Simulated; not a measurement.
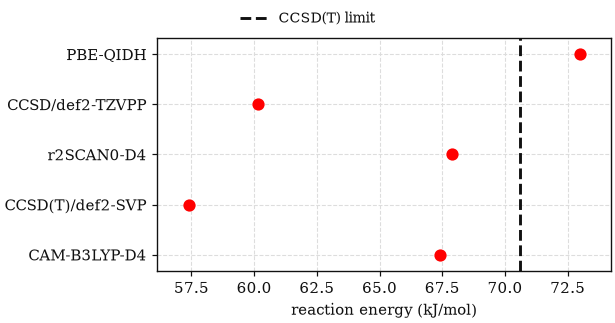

Electronic reaction energy of SiHOCl₃ (O[Si](Cl)(Cl)Cl) + CF₃ (F[C](F)F) [doublet] → SiOCl₃ ([O][Si](Cl)(Cl)Cl) [doublet] + CHF₃ (FC(F)F) (SMILES in brackets) at several levels (functionals in def2-TZVPP unless a basis is named), isolated molecules at PBE0-D4 triple-zeta geometries, minima by their frequencies, no zero-point or thermal terms. The line is frozen-core CCSD(T) at the basis limit (MP2 extrapolated from triple and quadruple zeta, plus CCSD(T) less MP2 in a smaller set). PBE-QIDH holds a correlation term that converges slowly with the basis, so part of the distance to the limit is basis error. No dispersion term is added to PBE-QIDH. The distance of CCSD/def2-TZVPP and CCSD(T)/def2-SVP to the limit includes basis error. The limit lies 6.7 kJ/mol from CCSD(T)/def2-TZVPP, so the line itself is uncertain by a part of that.

### What range do the values span, the line included?

From 57.4 kJ/mol (CCSD(T)/def2-SVP) to 73.0 kJ/mol (PBE-QIDH).

### Give the values.

| level | kJ/mol | less CCSD(T) limit |
| --- | --- | --- |
| PBE-QIDH | 73.0 | 2.4 |
| CCSD/def2-TZVPP | 60.2 | −10.5 |
| r2SCAN0-D4 | 67.9 | −2.7 |
| CCSD(T)/def2-SVP | 57.4 | −13.2 |
| CAM-B3LYP-D4 | 67.4 | −3.2 |
| CCSD(T) limit | 70.6 | 0.0 |
